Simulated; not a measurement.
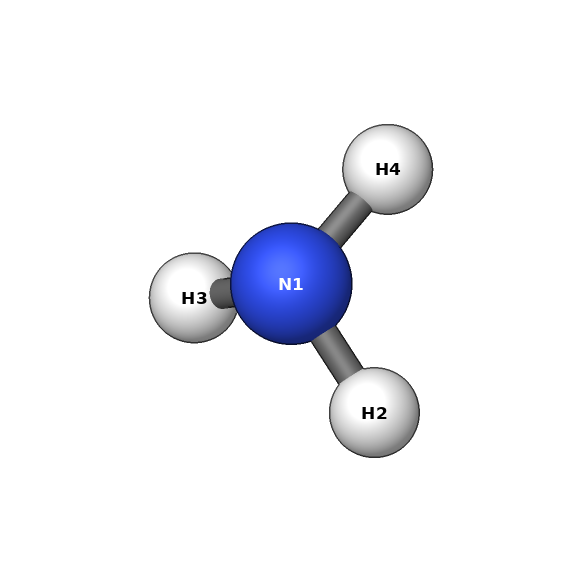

The questions are on Mulliken charges. Computed geometry: PBE0-D4/def2-TZVP optimisation. Properties computed with RKS PBE0-D4/def2-TZVP.

Give the Mulliken charges atom by atom.

```tsv
atom	value (e)
N1	−0.70
H2	0.23
H3	0.23
H4	0.23
```

Mulliken values depend strongly on the basis set and can even reverse the polarity of a bond.

The PBE0-D4/def2-TZVP relaxation behind this (4 atoms in its input) took 1.2 s on 2 threads of Arm Neoverse V2. The host was shared with other jobs. The program was a development build.
